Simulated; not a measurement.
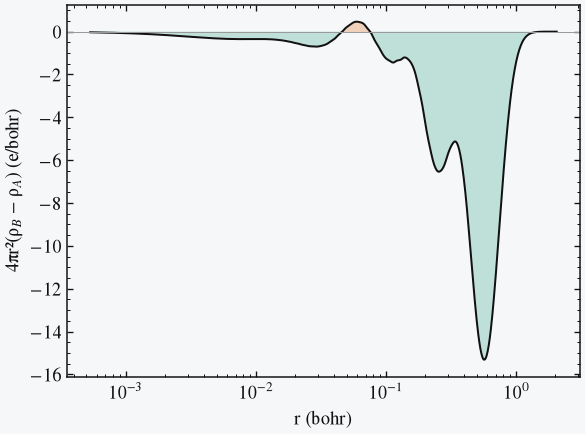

Two charge states of plutonium were computed: Pu²⁹⁺ in [Kr] 4d10 4f14 5s2 5p3 (5p1/2: 2, 5p3/2: 1); Pu³⁶⁺ in [Kr] 4d10 4f12 (4f5/2: 6, 4f7/2: 6). Computed with the in-house radial solver: Dirac Kohn-Sham, BLYP, spin-unpolarised, spherical densities, finite nucleus.

The plot shows the radial density of run B less that of run A; on the logarithmic r axis, areas aren't charges.

Question: Which run is A and which is B? Where does the charge move?

Answer: A is Pu²⁹⁺ in [Kr] 4d10 4f14 5s2 5p3 (5p1/2: 2, 5p3/2: 1); B is Pu³⁶⁺ in [Kr] 4d10 4f12 (4f5/2: 6, 4f7/2: 6). B holds hardly more charge than A anywhere and 7.0 electrons fewer where it is negative (most at r = 0.57 bohr), a net change of −7. The energy of B less that of A is 8340 eV.

Of two timed runs behind this, the shorter took 0.13 s of wall time and the longer 0.14 s, on one thread (processor not recorded).
